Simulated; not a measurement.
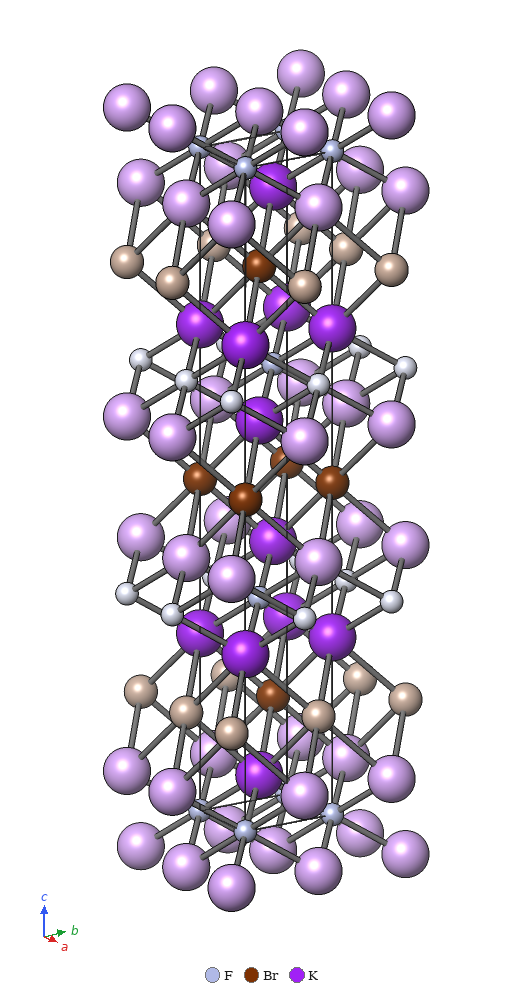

We look at a ball-and-stick model of the crystal slightly off an axis. The lines enclose the conventional unit cell; boundary atoms appear with their images. Bonds that leave the box are completed with the atoms at their other ends, in fainter colours.

K2BrF, space group R-3m (No. 166), a = 4.178 Å, b = 4.178 Å, c = 20.905 Å, α = 90.00°, β = 90.00°, γ = 120.00°. The structure comes from a structure type filled with these elements by a generator (whether the compound takes this form wasn't checked). Earlier steps of the study may have refined or changed the cell and positions. The program was used for an electronic-structure calculation on it.

This one geometry was computed with an electronic-structure code (DFT, plane waves, PAW) at five levels of theory: HSE06, PBE0, PBE, r2SCAN and PBE with spin-orbit coupling. It was relaxed beforehand with r2SCAN.

Question: How does the band gap change with the level of theory?

Answer: PBE with spin-orbit coupling: a gap of 3.97 eV, direct; PBE: a gap of 4.14 eV, direct; r2SCAN: a gap of 4.72 eV, direct; HSE06: a gap of 5.36 eV, direct; PBE0: a gap of 6.09 eV, direct.

Question: Collect the results in a table.

Answer:
| level | cutoff (eV) | k-mesh of the run's cell | gap (eV) | pressure (GPa) |
| --- | --- | --- | --- | --- |
| HSE06 | 420 | 6×6×6 | 5.36 | 0.6 |
| PBE0 | 420 | 6×6×6 | 6.09 | 0.6 |
| PBE | 420 | 8×8×8 | 4.14 | 1.1 |
| r2SCAN | 500 | 8×8×8 | 4.72 | 0.0 |
| PBE with spin-orbit coupling | 420 | 8×8×8 | 3.97 | 1.1 |

Gaps are taken on the k-mesh, the band path or extra points of each run.

Run times: 5 timed runs behind this (inputs of 4 atoms) took 5 s to 14 min of wall time each (median 32 s), on 2 threads of Intel Xeon at 2.7 GHz. Of these: PBE band structure, 5 s; r2SCAN single point, 10 s; PBE0 single point, 10 min; HSE06 single point, 14 min. Launch command: `dft run input.yaml --threads 2 --pin off --max-ram 2211MiB --backend cpu --events-out ev --progress --plain --runs-dir out`. Each time covers all that its run computed. The hosts were shared with other jobs. The program was a development build.
